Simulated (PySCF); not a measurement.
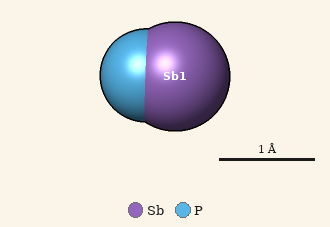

Figure 1. The structure (ball-and-stick view, seen at a tilt; atoms are numbered from 1 in the order of the input). Sticks mark near contacts. Bond lengths as drawn: P–Sb 0.30 Å.

**Frequency calculation, with input and output: SbP**

System: SbP.
Method: RHF/def2-svpd, frequency (PySCF 2.14.0).

Some settings of this run were made unusual or wrong on purpose.

Input
```python
from pyscf import gto, scf
from pyscf.hessian import thermo

mol = gto.M(
    atom='Sb 0 0 0; P 0 0 0.3',
    basis='def2-svpd',
    ecp={'Sb': 'def2-svpd'},
    charge=0,
    spin=0,
    verbose=4,
)
mf = scf.RHF(mol)
mf.kernel()
hess = mf.Hessian().kernel()
print('wavenumber (cm^-1) =', thermo.harmonic_analysis(mol, hess)['freq_wavenumber'].round(1))
mf.dip_moment()
print('orbital energies (hartree):', mf.mo_energy[..., max(0, mol.nelec[1]-3):mol.nelec[0]+3].round(4))
```

Machine: 1 CPU thread, shared host.

Command:
```bash
OMP_NUM_THREADS=1 python input.py
```

Log
```
PySCF version 2.14.0

[INPUT] verbose = 4
[INPUT] num. atoms = 2
[INPUT] num. electrons = 38
[INPUT] charge = 0
[INPUT] spin (= nelec alpha-beta = 2S) = 0
[INPUT] symmetry False subgroup None
[INPUT] Mole.unit = angstrom
[INPUT] Symbol           X                Y                Z      unit          X                Y                Z       unit  Magmom
[INPUT]  1 Sb     0.000000000000   0.000000000000   0.000000000000 AA    0.000000000000   0.000000000000   0.000000000000 Bohr   0.0
[INPUT]  2 P      0.000000000000   0.000000000000   0.300000000000 AA    0.000000000000   0.000000000000   0.566917837370 Bohr   0.0

nuclear repulsion = 608.553792558
number of shells = 22
number of NR pGTOs = 109
number of NR cGTOs = 56
basis = def2-svpd
ecp = {'Sb': 'def2-svpd'}

******** <class 'pyscf.scf.hf.RHF'> ********
method = RHF
initial guess = minao
damping factor = 0
level_shift factor = 0
DIIS = <class 'pyscf.scf.diis.CDIIS'>
diis_start_cycle = 1
diis_space = 8
diis_damp = 0
SCF conv_tol = 1e-09
SCF conv_tol_grad = None
SCF max_cycles = 50
direct_scf = True
direct_scf_tol = 1e-13
Set gradient conv threshold to 3.16228e-05
Initial guess from minao.
init E= -358.746802059553

WARN: HOMO -0.519790331497342 == LUMO -0.519790331497274

cycle= 1 E= -365.547750796138  delta_E= -6.8  |g|= 1.99  |ddm|= 7.79e+03
  HOMO = -0.00321690463619349  LUMO = 0.0461561199300138  gap/eV = 1.34351
cycle= 2 E= -365.907206154546  delta_E= -0.359  |g|= 0.362  |ddm|= 1.39e+03
  HOMO = -0.162138357370444  LUMO = -0.00856273732921409  gap/eV = 4.17901
cycle= 3 E= -365.936596241574  delta_E= -0.0294  |g|= 0.0893  |ddm|=  196
  HOMO = -0.141321495202556  LUMO = 0.0047308335005809  gap/eV = 3.97429
cycle= 4 E= -365.942986600277  delta_E= -0.00639  |g|= 0.0404  |ddm|= 32.5
  HOMO = -0.14516608262941  LUMO = 0.00301580151506897  gap/eV = 4.03223
cycle= 5 E= -365.949272615662  delta_E= -0.00629  |g|= 0.0409  |ddm|= 15.4
  HOMO = -0.146227534973572  LUMO = 0.00362624653329391  gap/eV = 4.07773
cycle= 6 E= -365.951906578843  delta_E= -0.00263  |g|= 0.0406  |ddm|= 3.35
  HOMO = -0.147254828460556  LUMO = 0.00401000958554931  gap/eV = 4.11613
cycle= 7 E= -365.95433733666  delta_E= -0.00243  |g|= 0.0405  |ddm|= 1.99
  HOMO = -0.165292515204651  LUMO = 0.0112058069576761  gap/eV = 4.80276
cycle= 8 E= -365.977115909028  delta_E= -0.0228  |g|= 0.027  |ddm|= 39.4
  HOMO = -0.158000356748062  LUMO = 0.0117094590650098  gap/eV = 4.61804
cycle= 9 E= -365.976750513211  delta_E= 0.000365  |g|= 0.0208  |ddm|= 14.3
  HOMO = -0.166004874173938  LUMO = 0.0132390879864843  gap/eV = 4.87748
cycle= 10 E= -365.979167885203  delta_E= -0.00242  |g|= 0.00617  |ddm|= 27.6
  HOMO = -0.169964405126588  LUMO = 0.0133267548519953  gap/eV = 4.98761
cycle= 11 E= -365.978949011617  delta_E= 0.000219  |g|= 0.0195  |ddm|= 9.13
  HOMO = -0.169661200320229  LUMO = 0.0134813633656421  gap/eV = 4.98356
cycle= 12 E= -365.978962557963  delta_E= -1.35e-05  |g|= 0.0191  |ddm|= 0.603
  HOMO = -0.169648585654233  LUMO = 0.0134821805770073  gap/eV = 4.98324
cycle= 13 E= -365.978950491784  delta_E= 1.21e-05  |g|= 0.0193  |ddm|= 0.427
  HOMO = -0.17017927633601  LUMO = 0.0134326686166375  gap/eV = 4.99634
cycle= 14 E= -365.978958489268  delta_E= -8e-06  |g|= 0.0198  |ddm|= 1.84
  HOMO = -0.164432738578602  LUMO = 0.0127843666077183  gap/eV = 4.82232
cycle= 15 E= -365.979232666415  delta_E= -0.000274  |g|= 0.00291  |ddm|= 14.6
  HOMO = -0.165377032746123  LUMO = 0.0125674712092234  gap/eV = 4.84212
cycle= 16 E= -365.979297273538  delta_E= -6.46e-05  |g|= 0.00204  |ddm|= 5.63
  HOMO = -0.166973700810855  LUMO = 0.0121315835718079  gap/eV = 4.87370
cycle= 17 E= -365.979357202833  delta_E= -5.99e-05  |g|= 0.00108  |ddm|= 8.77
  HOMO = -0.168154382428497  LUMO = 0.0117445066995856  gap/eV = 4.89530
cycle= 18 E= -365.979377775727  delta_E= -2.06e-05  |g|= 0.000343  |ddm|= 8.74
  HOMO = -0.168714565125535  LUMO = 0.0115631252588031  gap/eV = 4.90561
cycle= 19 E= -365.979380134358  delta_E= -2.36e-06  |g|= 6.54e-05  |ddm|= 3.73
  HOMO = -0.168800331664073  LUMO = 0.0115107465913411  gap/eV = 4.90651
cycle= 20 E= -365.979380157528  delta_E= -2.32e-08  |g|= 2.37e-05  |ddm|= 0.504
  HOMO = -0.168795901801395  LUMO = 0.0115117590555585  gap/eV = 4.90642
cycle= 21 E= -365.979380168427  delta_E= -1.09e-08  |g|= 3.43e-06  |ddm|= 0.065
  HOMO = -0.168795509976924  LUMO = 0.0115136767119282  gap/eV = 4.90646
cycle= 22 E= -365.979380165175  delta_E= 3.25e-09  |g|= 1.14e-06  |ddm|= 0.00225
  HOMO = -0.168796885894073  LUMO = 0.0115127816480296  gap/eV = 4.90648
cycle= 23 E= -365.97938016706  delta_E= -1.88e-09  |g|= 3.63e-07  |ddm|= 0.00541
  HOMO = -0.168796548760919  LUMO = 0.0115128067575867  gap/eV = 4.90647
cycle= 24 E= -365.979380167243  delta_E= -1.83e-10  |g|= 9.35e-08  |ddm|= 0.00145
  HOMO = -0.16879653193858  LUMO = 0.0115128348486522  gap/eV = 4.90647
```

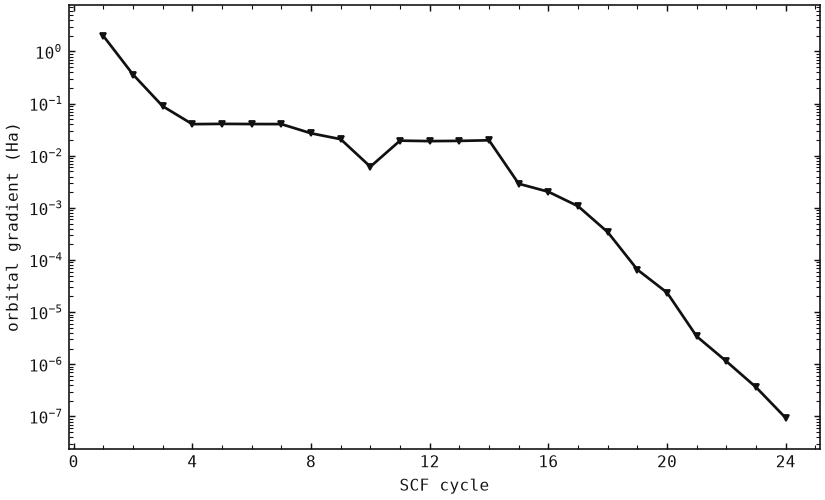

Figure 2. Convergence of the self-consistent field: orbital gradient against the SCF cycle. The residual comes down, with one marked jump up, by a factor of about 3, at step 11.

```
Extra cycle  E= -365.9793801559  delta_E= 1.13e-08  |g|= 1.25e-07  |ddm|= 0.000572
converged SCF energy = -365.9793801559
wavenumber (cm^-1) = [62917.1]
Dipole moment(X, Y, Z, Debye): -0.00000, -0.00000,  3.31204
orbital energies (hartree): [-0.8967 -0.1849 -0.1688  0.0115  0.0693  0.0703]
```

What the run reported

| quantity | value |
| --- | --- |
| outcome | converged |
| SCF energy | −365.979380 hartree |
| dipole moment | 3.31 D |
| wall time | 15 s |

Some settings of this run were drawn to be unusual or wrong. It converged; results that depend on the unusual settings are not reference values.

Hardware used: one thread of Arm Neoverse V2. The machine was shared with other jobs.
